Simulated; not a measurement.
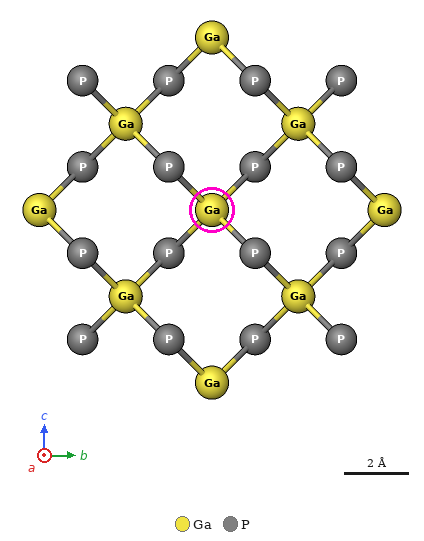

Perfect GaP. Style: ball-and-stick. Shown: the atoms within 6.0 Å of one point, in a slice 4.2 Å thick across the line of sight, along the a axis.

These are results of DFT, PBEsol, PAW, plane waves, not measurements. Settings: plane-wave cutoff 420 eV; k-point mesh 1 × 1 × 1; mesh shifted by (0.25, 0.25, 0.25); no spin polarisation. Fermi-Dirac smearing of 0.01 eV. A uniform background neutralises the charged cell. The axes drawn are those of the host's conventional cell.

A gallium atom is replaced by zinc at the ringed place, in charge state −1. The supercell has 64 sites, and the atoms are relaxed at the host's cell.

Question: Predict the relaxed surroundings of the defect.

Answer: In the host the Ga atom has 4 P at 2.35 Å; the Zn atom ends with 4 P at 2.33 Å. Of the host's atoms, a gallium atom moves furthest from its site, by 0.04 Å.

The relaxed defect, seen from the same direction:

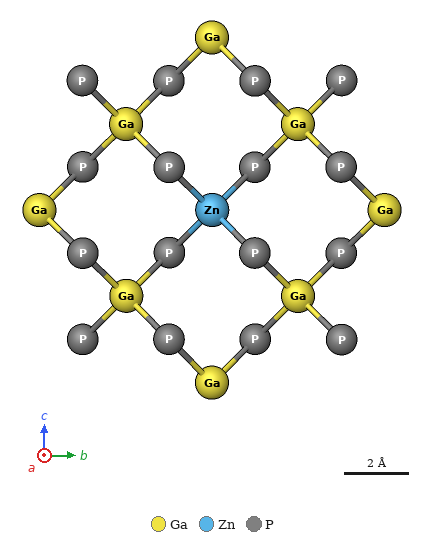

Limits of the set-up: the cell is charged, on a uniform background, and energies carry no finite-size correction.

Run time: the PBEsol relaxation behind this (64 atoms in its input) needed 4.1 s of wall time on one NVIDIA GB200 GPU, with 8 threads of Arm Neoverse V2. The command was `dft run in.yaml --threads 8 --pin off --max-ram 118750MiB --runs-dir r --events-out ev --progress --plain --backend cuda --devices 0, --max-vram 170GiB`. The machine was shared, and the program was a development build.
